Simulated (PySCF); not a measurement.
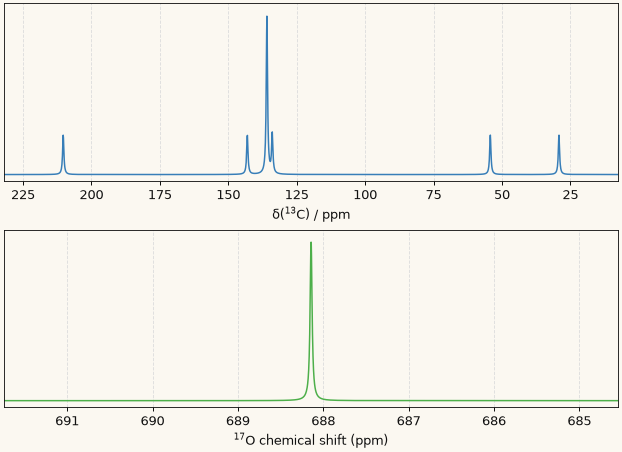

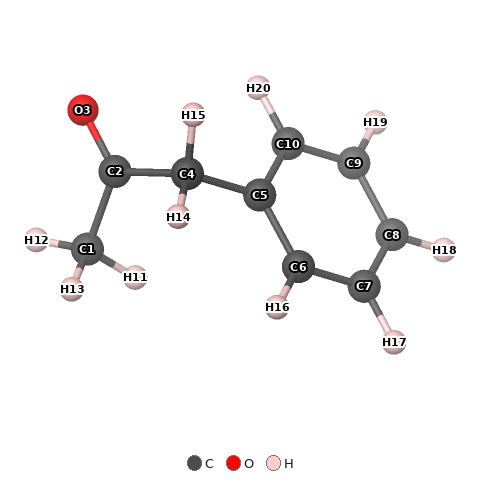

Spectrum and numbered structure of C₉H₁₀O, SMILES CC(=O)Cc1ccccc1. GIAO shifts, ωB97X-D/pcSseg-1, PySCF, at a PBE0-D3(BJ)/def2-SVP geometry (no frequency check), against TMS for ¹³C and H₂O for ¹⁷O computed at the same level (¹⁷O: a single water molecule, while the usual scale starts at liquid water and gives values some tens of ppm lower). Gas phase, fully decoupled, line heights follow the number of nuclei, widths are arbitrary (no quadrupolar broadening); values of one conformer, averaged over nuclei that symmetry or rotation about single bonds exchange, these motions taken as fast; other conformers aren't averaged in.

Which atoms give which ¹³C line?

```csv
δ (ppm),nuclei,atoms
210.3,1,C2
143.1,1,C5
135.9,2,"C7, C9"
135.9,2,"C6, C10"
133.9,1,C8
54.3,1,C4
29.2,1,C1
```

The order of signals that lie close, as those under 2 ppm apart, is within the error of the method.

Where does the ¹⁷O line lie?

At 688.1 ppm (O3).

Cost: the wB97X-D/pcSseg-1 NMR shielding run behind this (20 atoms in its input) took 50 s on one thread (processor not recorded).
